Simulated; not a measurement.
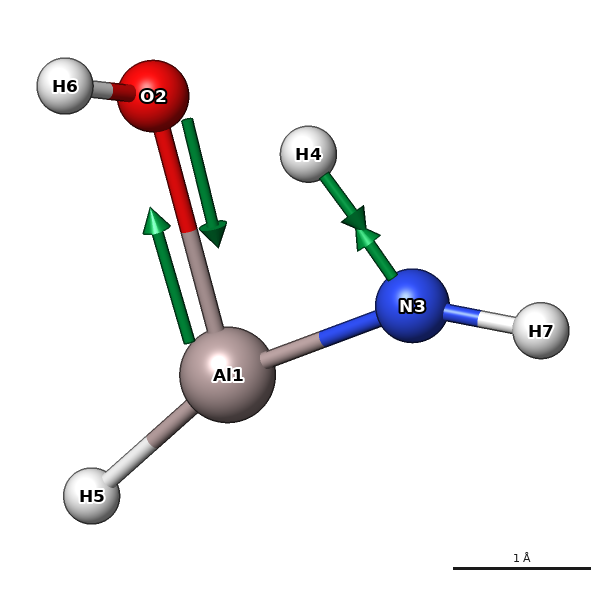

Arrows show the forces on the atoms, 0.5 Å of arrow for 1 eV/Å; forces under a tenth of the largest aren't drawn. Level of theory: PBE0-D4/def2-SVP.

Q: Along which bond is the force strongest?

A: Al1–O2, now 2.179 Å: the forces pull its atoms together, so a first step downhill shortens it.

List the force components in the frame of the picture (x right, y up, z towards the viewer), in eV/Å.

```tsv
atom	Fx	Fy	Fz
Al1	−0.58	1.98	0.54
O2	0.46	−1.88	−0.59
N3	−0.56	0.81	0.07
H4	0.63	−0.86	−0.03
H5	0.03	−0.03	−0.01
H6	0.00	−0.02	0.02
H7	0.02	0.00	0.00
```

Time and hardware: the PBE0-D4/def2-SVP run behind this (7 atoms in its input) took 28 s (wall time) on 2 threads of Arm Neoverse V1. The host was shared with other jobs. The program was a development build.
